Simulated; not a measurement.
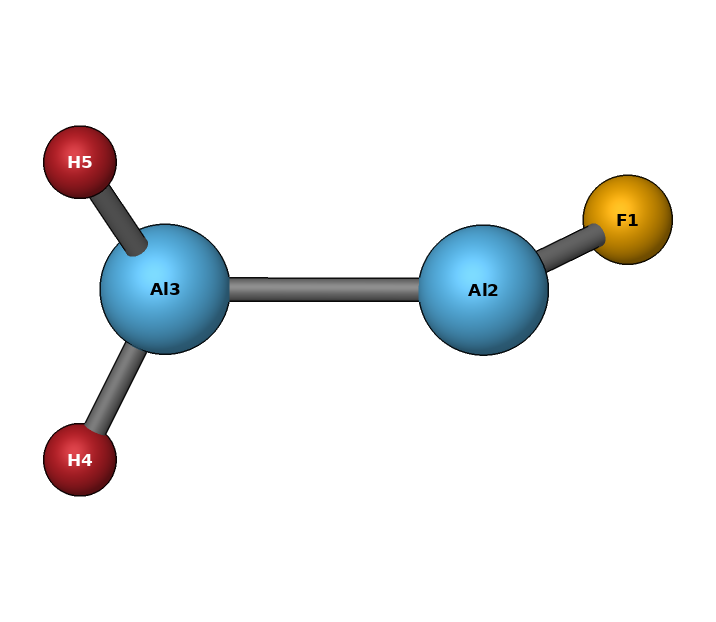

The questions are on Mulliken charges. State: neutral, doublet. Computed geometry: PBE0-D4/def2-TZVP optimisation. No frequency run is at hand to confirm it as a minimum. Properties computed with UKS PBE0-D4/def2-TZVP.

Which atom carries the highest charge (most positive or least negative)?

Answer. Al2 (0.38 e).

And the lowest?

Answer. F1 (−0.33 e).

Give the Mulliken charges atom by atom.

```json
{"atom": "F1", "value (e)": "−0.33"}
{"atom": "Al2", "value (e)": "0.38"}
{"atom": "Al3", "value (e)": "0.14"}
{"atom": "H4", "value (e)": "−0.09"}
{"atom": "H5", "value (e)": "−0.09"}
```

Mulliken values depend strongly on the basis set and can even reverse the polarity of a bond.

The PBE0-D4/def2-TZVP run behind this (5 atoms in its input) took 15 s of wall time on 2 threads of Arm Neoverse V2. The host was shared with other jobs. The program was a development build.
